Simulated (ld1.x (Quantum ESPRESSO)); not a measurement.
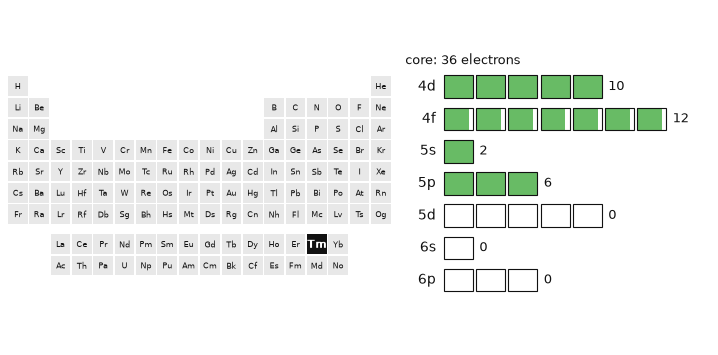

Figure 1. Left, the place of thulium in the periodic table; right, the valence shells of the reference configuration: a box for each of the 2l + 1 orbitals, shaded by the share of the shell that is filled, with the electron count at the right.

Pseudopotential generation: Tm (part 1 of 2)

Thulium (Tm, Z = 69), core [Kr], reference valence 4d10 4f12 5s2 5p6 5d0 6s0 6p0 (an ion of charge +3), valence charge 33. Computed at this level: TM potential, PBE, scalar-relativistic, made with ld1.x (Quantum ESPRESSO) 7.5.

## The program's output
```
     Program LD1 v.7.5
     --------------------------- All-electron run ----------------------------

     Tm
     scalar relativistic calculation

     atomic number is 69.00
     dft =PBE   lsd =0 sic =0 latt =0  beta=0.20 tr2=1.0E-14
     Exchange-correlation= PBE
                           (   1   4   3   4   0   0   0)
     mesh =1269 r(mesh) = 101.07810 a.u. xmin = -7.00 dx = 0.01250
     1 Ry =  13.60569312 eV, c = 137.03599908

     n l     nl                  e(Ry)          e(Ha)          e(eV)
     1 0     1S 1( 2.00)     -4360.3056     -2180.1528    -59324.9795
     2 0     2S 1( 2.00)      -737.6983      -368.8492    -10036.8970
     2 1     2P 1( 6.00)      -651.5609      -325.7805     -8864.9383
     3 0     3S 1( 2.00)      -167.7464       -83.8732     -2282.3063
     3 1     3P 1( 6.00)      -141.6686       -70.8343     -1927.4989
     4 0     4S 1( 2.00)       -35.0404       -17.5202      -476.7487
     4 1     4P 1( 6.00)       -26.4652       -13.2326      -360.0771
     3 2     3D 1(10.00)      -109.4953       -54.7476     -1489.7589
     5 0     5S 1( 2.00)        -6.1640        -3.0820       -83.8654
     5 1     5P 1( 6.00)        -4.1335        -2.0667       -56.2390
     4 2     4D 1(10.00)       -15.0812        -7.5406      -205.1908
     4 3     4F 1(12.00)        -2.6269        -1.3134       -35.7405
     5 2     5D 1( 0.00)        -1.8394        -0.9197       -25.0258
     6 0     6S 1( 0.00)        -1.7611        -0.8805       -23.9610
     6 1     6P 1( 0.00)        -1.3140        -0.6570       -17.8779

     final scf error:  7.1E-15 reached in  34 iterations

     Etot =  -27131.641578 Ry,  -13565.820789 Ha, -369144.789227 eV

     Ekin =   29495.074633 Ry,   14747.537317 Ha,  401300.934101 eV
     Encl =  -66530.875084 Ry,  -33265.437542 Ha, -905198.669596 eV
     Eh   =   10472.367722 Ry,    5236.183861 Ha,  142483.821496 eV
     Exc  =    -568.208849 Ry,    -284.104424 Ha,   -7730.875228 eV

     normalization and overlap integrals

     s(1S/1S) =  1.000000  <r> =   0.0200  <r2> =    0.0005  r(max) =   0.0126
     s(2S/2S) =  1.000000  <r> =   0.0849  <r2> =    0.0085  r(max) =   0.0718
     s(2P/2P) =  1.000000  <r> =   0.0754  <r2> =    0.0069  r(max) =   0.0588
     s(3S/3S) =  1.000000  <r> =   0.2210  <r2> =    0.0558  r(max) =   0.2026
     s(3P/3P) =  1.000000  <r> =   0.2203  <r2> =    0.0563  r(max) =   0.2001
     s(4S/4S) =  1.000000  <r> =   0.4974  <r2> =    0.2794  r(max) =   0.4623
     s(4P/4P) =  1.000000  <r> =   0.5278  <r2> =    0.3170  r(max) =   0.4860
     s(3D/3D) =  1.000000  <r> =   0.1999  <r2> =    0.0469  r(max) =   0.1638
     s(5S/5S) =  1.000000  <r> =   1.2069  <r2> =    1.6371  r(max) =   1.0815
     s(5P/5P) =  1.000000  <r> =   1.4110  <r2> =    2.2539  r(max) =   1.2256
     s(4D/4D) =  1.000000  <r> =   0.5701  <r2> =    0.3773  r(max) =   0.4983
     s(4F/4F) =  1.000000  <r> =   0.7488  <r2> =    0.7319  r(max) =   0.4921
     s(5D/5D) =  1.000000  <r> =   2.0661  <r2> =    4.9285  r(max) =   1.6962
     s(6S/6S) =  1.000000  <r> =   2.9207  <r2> =    9.4933  r(max) =   2.6936
     s(6P/6P) =  1.000000  <r> =   3.4830  <r2> =   13.5380  r(max) =   3.2088

     ------------------------ End of All-electron run ------------------------

     --------------------- Generating NC pseudopotential ---------------------

      Generating local pot.: lloc=2, matching radius rcloc =   0.5500

      Computing core charge for nlcc:

       r > 0.45 : true rho core
      Core charge pseudized with two Bessel functions
      Integrated core pseudo-charge :  12.05

      Wfc   5S  rcut= 1.806  Using Troullier-Martins method

      Wfc   5P  rcut= 1.241  Using Troullier-Martins method

      Wfc   4F  rcut= 0.698  Using Troullier-Martins method

     ------------------- End of pseudopotential generation -------------------

     --------------------------- All-electron run ----------------------------

     Tm
     scalar relativistic calculation

     atomic number is 69.00
     dft =PBE   lsd =0 sic =0 latt =0  beta=0.20 tr2=1.0E-14
     Exchange-correlation= PBE
                           (   1   4   3   4   0   0   0)
     mesh =1269 r(mesh) = 101.07810 a.u. xmin = -7.00 dx = 0.01250
     1 Ry =  13.60569312 eV, c = 137.03599908

     n l     nl                  e(Ry)          e(Ha)          e(eV)
     1 0     1S 1( 2.00)     -4360.3056     -2180.1528    -59324.9795
     2 0     2S 1( 2.00)      -737.6983      -368.8492    -10036.8970
     2 1     2P 1( 6.00)      -651.5609      -325.7805     -8864.9383
     3 0     3S 1( 2.00)      -167.7464       -83.8732     -2282.3063
     3 1     3P 1( 6.00)      -141.6686       -70.8343     -1927.4989
     4 0     4S 1( 2.00)       -35.0404       -17.5202      -476.7487
     4 1     4P 1( 6.00)       -26.4652       -13.2326      -360.0771
     3 2     3D 1(10.00)      -109.4953       -54.7476     -1489.7589
     5 0     5S 1( 2.00)        -6.1640        -3.0820       -83.8654
     5 1     5P 1( 6.00)        -4.1335        -2.0667       -56.2390
     4 2     4D 1(10.00)       -15.0812        -7.5406      -205.1908
     4 3     4F 1(12.00)        -2.6269        -1.3134       -35.7405
     5 2     5D 1( 0.00)        -1.8394        -0.9197       -25.0258
     6 0     6S 1( 0.00)        -1.7611        -0.8805       -23.9610
     6 1     6P 1( 0.00)        -1.3140        -0.6570       -17.8779

     final scf error:  7.1E-15 reached in  34 iterations

     Etot =  -27131.641578 Ry,  -13565.820789 Ha, -369144.789227 eV

     Ekin =   29495.074633 Ry,   14747.537317 Ha,  401300.934101 eV
     Encl =  -66530.875084 Ry,  -33265.437542 Ha, -905198.669596 eV
     Eh   =   10472.367722 Ry,    5236.183861 Ha,  142483.821496 eV
     Exc  =    -568.208849 Ry,    -284.104424 Ha,   -7730.875228 eV

     normalization and overlap integrals

     s(1S/1S) =  1.000000  <r> =   0.0200  <r2> =    0.0005  r(max) =   0.0126
     s(2S/2S) =  1.000000  <r> =   0.0849  <r2> =    0.0085  r(max) =   0.0718
     s(2P/2P) =  1.000000  <r> =   0.0754  <r2> =    0.0069  r(max) =   0.0588
     s(3S/3S) =  1.000000  <r> =   0.2210  <r2> =    0.0558  r(max) =   0.2026
     s(3P/3P) =  1.000000  <r> =   0.2203  <r2> =    0.0563  r(max) =   0.2001
     s(4S/4S) =  1.000000  <r> =   0.4974  <r2> =    0.2794  r(max) =   0.4623
     s(4P/4P) =  1.000000  <r> =   0.5278  <r2> =    0.3170  r(max) =   0.4860
     s(3D/3D) =  1.000000  <r> =   0.1999  <r2> =    0.0469  r(max) =   0.1638
     s(5S/5S) =  1.000000  <r> =   1.2069  <r2> =    1.6371  r(max) =   1.0815
     s(5P/5P) =  1.000000  <r> =   1.4110  <r2> =    2.2539  r(max) =   1.2256
     s(4D/4D) =  1.000000  <r> =   0.5701  <r2> =    0.3773  r(max) =   0.4983
     s(4F/4F) =  1.000000  <r> =   0.7488  <r2> =    0.7319  r(max) =   0.4921
     s(5D/5D) =  1.000000  <r> =   2.0661  <r2> =    4.9285  r(max) =   1.6962
     s(6S/6S) =  1.000000  <r> =   2.9207  <r2> =    9.4933  r(max) =   2.6936
     s(6P/6P) =  1.000000  <r> =   3.4830  <r2> =   13.5380  r(max) =   3.2088

     ------------------------ End of All-electron run ------------------------

     Computing logarithmic derivative in   1.95847

       Warning: n=2, l=0 expected 1 nodes, found 2
       Setting wfc to zero for this iteration
       (This warning will only be printed once per wavefunction)

       Warning: n=3, l=1 expected 1 nodes, found 2
       Setting wfc to zero for this iteration
       (This warning will only be printed once per wavefunction)

     Computing logarithmic derivative in   1.95847
     Computing the partial wave expansion
     R is outside the sphere for l=    0 j= 0.00
     R is outside the sphere for l=    1 j= 0.00
       no projector for channel:   2
     R is outside the sphere for l=    3 j= 0.00

     ---------------------- Testing the pseudopotential ----------------------

     Tm
     scalar relativistic calculation

     atomic number is 69.00   valence charge is 33.00
     dft =PBE   lsd =0 sic =0 latt =0  beta=0.20 tr2=1.0E-14
     mesh =1269 r(mesh) = 101.07810 xmin = -7.00 dx = 0.01250

     n l     nl             e AE (Ry)        e PS (Ry)    De AE-PS (Ry)
     3 2     4D   1(10.00)      -15.08124      -15.08114       -0.00010
     4 3     4F   1(12.00)       -2.62687       -2.62618       -0.00070
     1 0     5S   1( 2.00)       -6.16400       -6.16400        0.00000
     2 1     5P   1( 6.00)       -4.13349       -4.13351        0.00002
     4 2     5D   1( 0.00)       -1.83937       -1.84331        0.00394
     2 0     6S   1( 0.00)       -1.76110       -1.76110        0.00000
     3 1     6P   1( 0.00)       -1.31400       -1.31400        0.00000

     eps = 5.1E-15  iter =  9

     Etot =  -27131.641578 Ry,  -13565.820789 Ha, -369144.789227 eV
     Etotps = -1233.878414 Ry,    -616.939207 Ha,  -16787.771048 eV

     Ekin =     950.893581 Ry,     475.446790 Ha,   12937.566254 eV
     Encl =   -2938.482012 Ry,   -1469.241006 Ha,  -39980.084502 eV
     Ehrt =     989.174204 Ry,     494.587102 Ha,   13458.400670 eV
     Ecxc =    -138.947979 Ry,     -69.473989 Ha,   -1890.483562 eV
     (Ecc =     -41.269399 Ry,     -20.634700 Ha,    -561.498783 eV)
     Epseu=     -96.516208 Ry,     -48.258104 Ha,   -1313.169909 eV

     ---------------------- End of pseudopotential test ----------------------
```

## Output of the test run (extracts)
```
     ---------------------- Testing the pseudopotential ----------------------

     Tm
     scalar relativistic calculation

     atomic number is 69.00   valence charge is 33.00
     dft =PBE   lsd =0 sic =0 latt =0  beta=0.20 tr2=1.0E-14
     mesh =1269 r(mesh) = 101.07810 xmin = -7.00 dx = 0.01250

     n l     nl             e AE (Ry)        e PS (Ry)    De AE-PS (Ry)
     3 2     4D   1(10.00)      -15.08124      -15.08114       -0.00010
     4 3     4F   1(12.00)       -2.62687       -2.62618       -0.00070
     1 0     5S   1( 2.00)       -6.16400       -6.16400        0.00000
     2 1     5P   1( 6.00)       -4.13349       -4.13351        0.00002
     4 2     5D   1( 0.00)       -1.83937       -1.84331        0.00394
     2 0     6S   1( 0.00)       -1.76110       -1.76110        0.00000
     3 1     6P   1( 0.00)       -1.31400       -1.31400        0.00000

     eps = 7.8E-15  iter =  7

     Etot =  -27131.641578 Ry,  -13565.820789 Ha, -369144.789227 eV
     Etotps = -1233.878415 Ry,    -616.939207 Ha,  -16787.771061 eV

     Ekin =     950.893581 Ry,     475.446790 Ha,   12937.566250 eV
     Encl =   -2938.482010 Ry,   -1469.241005 Ha,  -39980.084481 eV
     Ehrt =     989.174203 Ry,     494.587101 Ha,   13458.400645 eV
     Ecxc =    -138.947979 Ry,     -69.473989 Ha,   -1890.483561 eV
     (Ecc =     -41.269399 Ry,     -20.634700 Ha,    -561.498783 eV)
     Epseu=     -96.516209 Ry,     -48.258104 Ha,   -1313.169914 eV

     ---------------------- End of pseudopotential test ----------------------

     ---------------------- Testing the pseudopotential ----------------------

     Tm
     scalar relativistic calculation

     atomic number is 69.00   valence charge is 33.00
     dft =PBE   lsd =0 sic =0 latt =0  beta=0.20 tr2=1.0E-14
     mesh =1269 r(mesh) = 101.07810 xmin = -7.00 dx = 0.01250

     n l     nl             e AE (Ry)        e PS (Ry)    De AE-PS (Ry)
     3 2     4D   1(10.00)      -12.61278      -13.67114        1.05837  !
     4 3     4F   1(13.00)       -0.22716       -1.29011        1.06296  !
     1 0     5S   1( 2.00)       -3.92295       -4.99114        1.06819  !
     2 1     5P   1( 6.00)       -1.97713       -3.05342        1.07629  !
     4 2     5D   1( 0.00)       -0.05795       -0.07533        0.01738  !
     2 0     6S   1( 2.00)       -0.28474       -0.28474        0.00000
     3 1     6P   1( 0.00)       -0.08229       -0.08229        0.00000

     eps = 9.4E-15  iter = 34

     Etot =  -27134.947358 Ry,  -13567.473679 Ha, -369189.766667 eV
     Etotps = -1236.386830 Ry,    -618.193415 Ha,  -16821.899788 eV
     dEtot_ae =      -3.305781 Ry
     dEtot_ps =      -2.508415 Ry,   Delta E=      -0.797366 Ry

     Ekin =     963.978886 Ry,     481.989443 Ha,   13115.600900 eV
     Encl =   -2987.579409 Ry,   -1493.789705 Ha,  -40648.088622 eV
     Ehrt =    1029.211909 Ry,     514.605954 Ha,   14003.141387 eV
     Ecxc =    -140.532446 Ry,     -70.266223 Ha,   -1912.041337 eV
     (Ecc =     -41.269399 Ry,     -20.634700 Ha,    -561.498783 eV)
     Epseu=    -101.465769 Ry,     -50.732885 Ha,   -1380.512116 eV

     ---------------------- End of pseudopotential test ----------------------

     ---------------------- Testing the pseudopotential ----------------------

     Tm
     scalar relativistic calculation

     atomic number is 69.00   valence charge is 33.00
     dft =PBE   lsd =0 sic =0 latt =0  beta=0.20 tr2=1.0E-14
     mesh =1269 r(mesh) = 101.07810 xmin = -7.00 dx = 0.01250

     n l     nl             e AE (Ry)        e PS (Ry)    De AE-PS (Ry)
     3 2     4D   1(10.00)      -13.10094      -13.67114        0.57021  !
     4 3     4F   1(13.00)       -0.71642       -1.29011        0.57369  !
     1 0     5S   1( 2.00)       -4.41771       -4.99114        0.57342  !
     2 1     5P   1( 6.00)       -2.47088       -3.05342        0.58254  !
     4 2     5D   1( 0.00)       -0.48238       -0.38191       -0.10047  !
     2 0     6S   1( 1.00)       -0.67366       -0.67366        0.00000
     3 1     6P   1( 0.00)       -0.40459       -0.40459        0.00000

     eps = 5.4E-15  iter = 25

     Etot =  -27134.472786 Ry,  -13567.236393 Ha, -369183.309784 eV
     Etotps = -1236.490995 Ry,    -618.245498 Ha,  -16823.317032 eV
     dEtot_ae =      -2.831209 Ry
     dEtot_ps =      -2.612581 Ry,   Delta E=      -0.218628 Ry

     Ekin =     963.874723 Ry,     481.937362 Ha,   13114.183693 eV
     Encl =   -2987.579409 Ry,   -1493.789705 Ha,  -40648.088621 eV
     Ehrt =    1029.211907 Ry,     514.605954 Ha,   14003.141366 eV
     Ecxc =    -140.532446 Ry,     -70.266223 Ha,   -1912.041336 eV
     (Ecc =     -41.269399 Ry,     -20.634700 Ha,    -561.498783 eV)
     Epseu=    -101.465770 Ry,     -50.732885 Ha,   -1380.512133 eV

     ---------------------- End of pseudopotential test ----------------------

     ---------------------- Testing the pseudopotential ----------------------

     Tm
     scalar relativistic calculation

     atomic number is 69.00   valence charge is 33.00
     dft =PBE   lsd =0 sic =0 latt =0  beta=0.20 tr2=1.0E-14
     mesh =1269 r(mesh) = 101.07810 xmin = -7.00 dx = 0.01250

     n l     nl             e AE (Ry)        e PS (Ry)    De AE-PS (Ry)
     3 2     4D   1(10.00)      -13.67384      -13.67114       -0.00270
     4 3     4F   1(13.00)       -1.29020       -1.29011       -0.00009
     1 0     5S   1( 2.00)       -4.99841       -4.99114       -0.00728  !
     2 1     5P   1( 6.00)       -3.04736       -3.05342        0.00606  !
     4 2     5D   1( 0.00)       -0.98717       -0.98896        0.00179
     2 0     6S   1( 0.00)       -1.10751       -1.10751        0.00000
     3 1     6P   1( 0.00)       -0.76244       -0.76244        0.00000

     eps = 9.6E-15  iter = 15

     Etot =  -27133.583487 Ry,  -13566.791744 Ha, -369171.210254 eV
     Etotps = -1235.817340 Ry,    -617.908670 Ha,  -16814.151488 eV
     dEtot_ae =      -1.941910 Ry
     dEtot_ps =      -1.938926 Ry,   Delta E=      -0.002984 Ry

     Ekin =     964.548375 Ry,     482.274187 Ha,   13123.349186 eV
     Encl =   -2987.579409 Ry,   -1493.789705 Ha,  -40648.088620 eV
     Ehrt =    1029.211909 Ry,     514.605954 Ha,   14003.141390 eV
     Ecxc =    -140.532446 Ry,     -70.266223 Ha,   -1912.041337 eV
     (Ecc =     -41.269399 Ry,     -20.634700 Ha,    -561.498783 eV)
     Epseu=    -101.465768 Ry,     -50.732884 Ha,   -1380.512108 eV

     ---------------------- End of pseudopotential test ----------------------

     ---------------------- Testing the pseudopotential ----------------------

     Tm
     scalar relativistic calculation

     atomic number is 69.00   valence charge is 33.00
     dft =PBE   lsd =0 sic =0 latt =0  beta=0.20 tr2=1.0E-14
     mesh =1269 r(mesh) = 101.07810 xmin = -7.00 dx = 0.01250

     n l     nl             e AE (Ry)        e PS (Ry)    De AE-PS (Ry)
     3 2     4D   1(10.00)      -12.72553      -13.67114        0.94561  !
     4 3     4F   1(13.00)       -0.34072       -1.29011        0.94939  !
     1 0     5S   1( 2.00)       -4.04069       -4.99114        0.95045  !
     2 1     5P   1( 6.00)       -2.09388       -3.05342        0.95954  !
     4 2     5D   1( 0.00)       -0.13641       -0.09249       -0.04392  !
     2 0     6S   1( 1.00)       -0.34910       -0.34910        0.00000
     3 1     6P   1( 1.00)       -0.13167       -0.13167        0.00000

     eps = 6.1E-15  iter = 37

     Etot =  -27134.737379 Ry,  -13567.368690 Ha, -369186.909757 eV
     Etotps = -1236.298116 Ry,    -618.149058 Ha,  -16820.692778 eV
     dEtot_ae =      -3.095802 Ry
     dEtot_ps =      -2.419702 Ry,   Delta E=      -0.676100 Ry

     Ekin =     964.067598 Ry,     482.033799 Ha,   13116.807893 eV
     Encl =   -2987.579410 Ry,   -1493.789705 Ha,  -40648.088632 eV
     Ehrt =    1029.211910 Ry,     514.605955 Ha,   14003.141407 eV
     Ecxc =    -140.532446 Ry,     -70.266223 Ha,   -1912.041337 eV
     (Ecc =     -41.269399 Ry,     -20.634700 Ha,    -561.498783 eV)
     Epseu=    -101.465769 Ry,     -50.732884 Ha,   -1380.512110 eV

     ---------------------- End of pseudopotential test ----------------------

     ---------------------- Testing the pseudopotential ----------------------

     Tm
     scalar relativistic calculation

     atomic number is 69.00   valence charge is 33.00
     dft =PBE   lsd =0 sic =0 latt =0  beta=0.20 tr2=1.0E-14
     mesh =1269 r(mesh) = 101.07810 xmin = -7.00 dx = 0.01250

     n l     nl             e AE (Ry)        e PS (Ry)    De AE-PS (Ry)
     3 2     4D   1(10.00)      -13.80420      -15.08114        1.27695  !
     4 3     4F   1(12.00)       -1.35220       -2.62618        1.27398  !
     1 0     5S   1( 2.00)       -4.89059       -6.16400        1.27341  !
     2 1     5P   1( 6.00)       -2.87377       -4.13351        1.25975  !
     4 2     5D   1( 0.00)       -0.69236       -0.77390        0.08154  !
     2 0     6S   1( 2.00)       -0.79435       -0.79435        0.00000
     3 1     6P   1( 0.00)       -0.47873       -0.47873        0.00000

     eps = 5.6E-15  iter = 20

     Etot =  -27134.180548 Ry,  -13567.090274 Ha, -369179.333682 eV
     Etotps = -1235.467117 Ry,    -617.733558 Ha,  -16809.386455 eV
     dEtot_ae =      -2.538971 Ry
     dEtot_ps =      -1.588702 Ry,   Delta E=      -0.950268 Ry

     Ekin =     949.304874 Ry,     474.652437 Ha,   12915.950794 eV
     Encl =   -2938.482013 Ry,   -1469.241006 Ha,  -39980.084511 eV
     Ehrt =     989.174207 Ry,     494.587103 Ha,   13458.400700 eV
     Ecxc =    -138.947979 Ry,     -69.473990 Ha,   -1890.483562 eV
     (Ecc =     -41.269399 Ry,     -20.634700 Ha,    -561.498783 eV)
     Epseu=     -96.516206 Ry,     -48.258103 Ha,   -1313.169875 eV

     ---------------------- End of pseudopotential test ----------------------
```

(Continued in part 2.) Outcome of the run: generated, with a ghost state; 4f isn't converged at 400 Ry in the Bessel test; ld1.x warns of wrong node counts.

Time and hardware: the calculation behind this took 3.2 s of wall time on one thread (processor not recorded).
